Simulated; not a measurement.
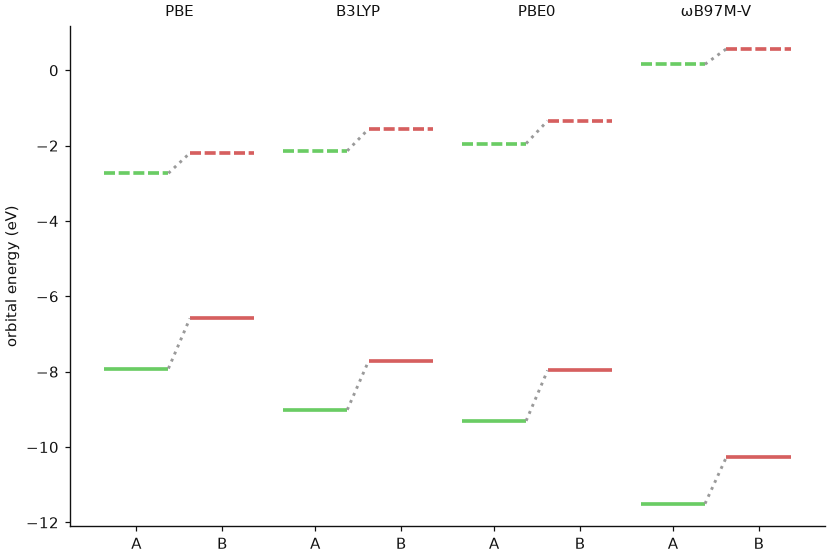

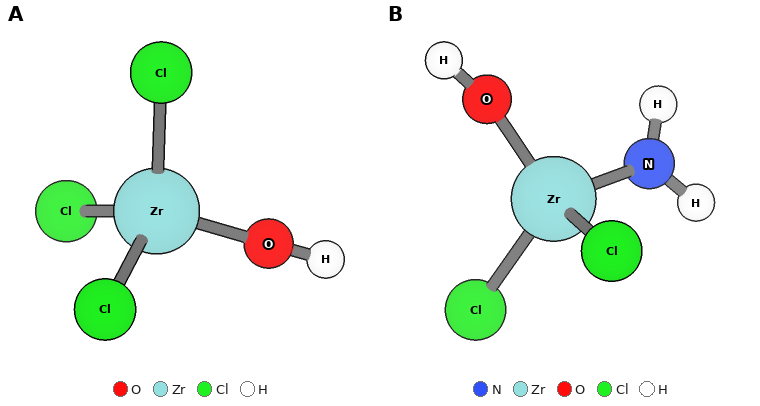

One change: A, ZrHOCl₃ (SMILES [OH][Zr]([Cl])([Cl])[Cl]), becomes B, ZrNH₃OCl₂ (SMILES [NH2][Zr]([OH])([Cl])[Cl]). Cl on Zr is replaced by NH₂. HOMO (solid) and LUMO (dashed) computed in def2-TZVPP at PBE0-D4/def2-TZVP geometries, both minima by their frequencies, gas phase. Empty levels above zero depend strongly on the basis.

What does the change do to HOMO and LUMO?

PBE: the HOMO rises by 1.33 eV, the LUMO rises by 0.54 eV, and the separation goes from 5.18 to 4.39 eV. B3LYP: the HOMO rises by 1.30 eV, the LUMO rises by 0.58 eV, and the separation goes from 6.87 to 6.15 eV. PBE0: the HOMO rises by 1.34 eV, the LUMO rises by 0.60 eV, and the separation goes from 7.36 to 6.63 eV. ωB97M-V: the HOMO rises by 1.24 eV, the LUMO rises by 0.41 eV, and the separation goes from 11.66 to 10.83 eV.

Do the functionals agree on the effect?

They agree on the direction for both levels; the HOMO shift lies between 1.24 and 1.34 eV and the LUMO shift between 0.41 and 0.60 eV, while the separations themselves differ by up to 6.5 eV between functionals.

Known limits of this run: core potentials past krypton.
